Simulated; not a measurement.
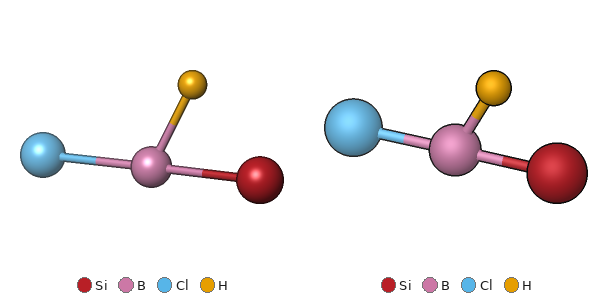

Simulated data, not a measurement (program: the program).

Both panels show the same species.

Charge −1, singlet.

What is the molecular formula?

Answer. BClHSi⁻, 4 atoms: 1 boron, 1 chlorine, 1 hydrogen and 1 silicon.

How many bonds of each kind are drawn?

Answer. 1 B–Si, 1 B–Cl, 1 B–H. Sticks follow a distance rule.

Timing: the run behind this (4 atoms in its input) took 11 s (wall time) on 2 threads of Arm Neoverse V1. The host was shared, and the program was a development build.
